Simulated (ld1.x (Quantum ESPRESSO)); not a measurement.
# Pseudopotential generation for chromium: TM, LDA (PZ), part 2 of 2

Aim: build the potential from the settings below, then test how well it stands in for the atom: other configurations, scattering, ghost states and the plane-wave cutoff that it needs.

ld1.x (Quantum ESPRESSO) 7.5; LDA (PZ), scalar-relativistic. Step numbers count through all parts.

## (5) Plane-wave convergence, by spherical Bessel functions

A separate test, outside the generator: the pseudo-atom's Hamiltonian at the reference potential is diagonalised in spherical Bessel functions j_l(qr) that vanish at 20 bohr, with q² up to the cutoff.

All-electron valence levels (Ry): 4s -0.3086, 3d -0.2301, 4p -0.0795. The lowest levels of each channel (Ry) by cutoff; the last column sums, over occupied levels, occupation times the distance from the level at 400 Ry. A positive value at high cutoff is not a bound level.

| cutoff (Ry) | s #1 | d #1 | p #1 | f #1 | Σ f·Δε (mRy) |
| --- | --- | --- | --- | --- | --- |
| 8 | -0.3072 | 0.0536 | -0.0795 | 0.1079 | 1419.6 |
| 15 | -0.3083 | 0.0529 | -0.0795 | 0.1079 | 1415.5 |
| 25 | -0.3085 | 0.0152 | -0.0795 | 0.1079 | 1226.4 |
| 45 | -0.3086 | -0.2268 | -0.0795 | 0.1079 | 16.4 |
| 50 | -0.3086 | -0.2295 | -0.0795 | 0.1079 | 2.8 |
| 60 | -0.3086 | -0.2299 | -0.0795 | 0.1079 | 1.0 |
| 70 | -0.3086 | -0.2299 | -0.0795 | 0.1079 | 0.9 |
| 90 | -0.3086 | -0.2301 | -0.0795 | 0.1079 | 0.2 |
| 400 | -0.3086 | -0.2301 | -0.0795 | 0.1079 | 0.0 |

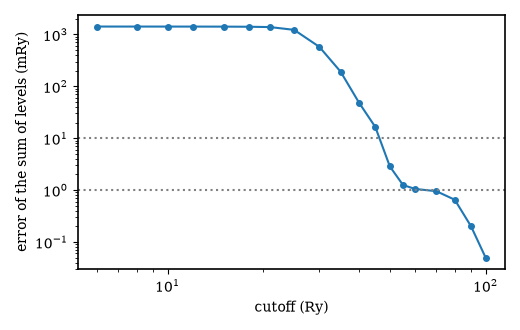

Occupation-weighted error of the valence levels against the cutoff; the dotted lines mark 10 and 1 mRy.

The sum stays within 10 mRy from 50 Ry and within 1 mRy from 70 Ry. The sum leaves out empty levels, which can need more. Ghost test: no level below the all-electron spectrum of its channel (s, d, p, f tested).

## (6) Summary of results

What follows sums up all 2 parts.

```
                                                quantity                                                                        value
               cutoffs for 10 and 1 mRy, occupied levels                                                              50 Ry and 70 Ry
                                            bound ghosts                                                                   none found
         largest test error (AE − PS), unpolarised tests  -940 meV, for 3d3 4s0 4p0 (one of 2 tests with a warning) (1 test unsolved)
largest phase difference near zero energy, channels read                                                                    3.034 rad
```

**Reading.** The worst unpolarised test, 3d3 4s0 4p0, is off by 940 meV on 54.5 eV; by total energies transferability rates as poor. That test lies far up in energy; among those under 40 eV, nearer to bonding, the largest error is 364 meV. Of the tests 1 gave no usable energy difference, which is a warning in itself. By its cutoff, 50 Ry for the looser tolerance, it is of middling hardness. The slowest occupied level is 3d: taken alone it needs 50 Ry to come within 1 mRy, against 12 Ry for 4s. No bound ghost shows below the valence levels. Of the channels read, s scatters worst near zero energy, by up to 3.03 rad. A step near π is an extra or missing state, not a misfit of shape. The pseudo curves have a pole with no partner nearby in the atom's: s at 0.03 Ry. At positive energy that is a spurious or a displaced resonance. These are tests on the free atom; a crystal test is still owed.

Run time: the run behind this took 1.7 s (wall time) on one thread (processor not recorded).
